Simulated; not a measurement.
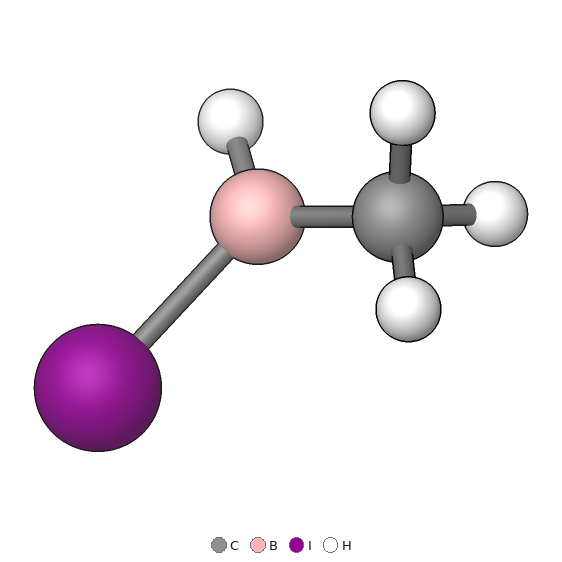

Starting geometry of the run.

Input:

```yaml
crystal:
  periodic: [false, false, false]
  atoms:
    - {symbol: C, position_ang: [-0.639029, 0.008700, -0.392384]}
    - {symbol: B, position_ang: [0.712331, -0.201940, 0.327351]}
    - {symbol: I, position_ang: [1.547998, 1.262992, 1.618049]}
    - {symbol: H, position_ang: [-1.146962, 0.948578, -0.180482]}
    - {symbol: H, position_ang: [-0.474824, -0.072082, -1.474993]}
    - {symbol: H, position_ang: [-1.308304, -0.825807, -0.147344]}
    - {symbol: H, position_ang: [1.369988, -1.188441, 0.204202]}
basis:
  gaussian: {orbitals: def2-SVP}
hamiltonian: {xc: {name: r2SCAN}}
md: {timestep: 1 fs, n_steps: 20, ensemble: nvt_nose_hoover, temperature: 300, initial_velocities: maxwell_boltzmann, seed: 14}
```

It was started with:

```sh
dft run in.yaml --threads 2 --pin off --events-out ev --progress --plain --max-ram 20480MiB --backend cpu
```

What the program printed (its end):

```
mean field -9880.46389472 eV, -363.1003509118 hartree, gradient 1.3e-5 eV, S^2 0.000000; 1 other end points of the search recorded, 0 dependent functions left out
the calculation of the forces begins
reference -9880.46390295 eV, -363.1003512146 hartree; 20, 20 occupied and 54, 54 virtual orbitals, 860 factors
md step    20: t =    20.00 fs  T =   151.0 K  F+E_penalty+E_count = -9880.46389472 eV  E_kin = 0.097575 eV  conserved = -9880.36806036 eV  (27 SCF iters)
Total energy: -9880.46390295 eV, -363.1003512146 hartree
Atom 0 at    -0.670854     0.013434    -0.402595 Å, force     0.850651    -0.257455    -0.110638 eV/Å
Atom 1 at     0.702912    -0.247602     0.326959 Å, force    -0.157757     0.365372     0.171695 eV/Å
Atom 2 at     1.550790     1.266411     1.619574 Å, force    -0.062916    -0.157132    -0.109826 eV/Å
Atom 3 at    -1.242518     0.929920    -0.121920 Å, force     0.539113    -0.363060    -0.346936 eV/Å
Atom 4 at    -0.295639     0.012435    -1.483677 Å, force    -0.837899     0.122328     0.792615 eV/Å
Atom 5 at    -1.335509    -0.862555    -0.259109 Å, force     0.141226     0.037873    -0.324556 eV/Å
Atom 6 at     1.442235    -1.214735     0.199978 Å, force    -0.472419     0.252074    -0.072355 eV/Å
Dipole moment:    -0.227905    -0.144227    -0.224032 e Å
```

Self-consistency was reached.

The run behind this (7 atoms in its input) took 26 s on 2 threads (processor not recorded). The program was a development build.
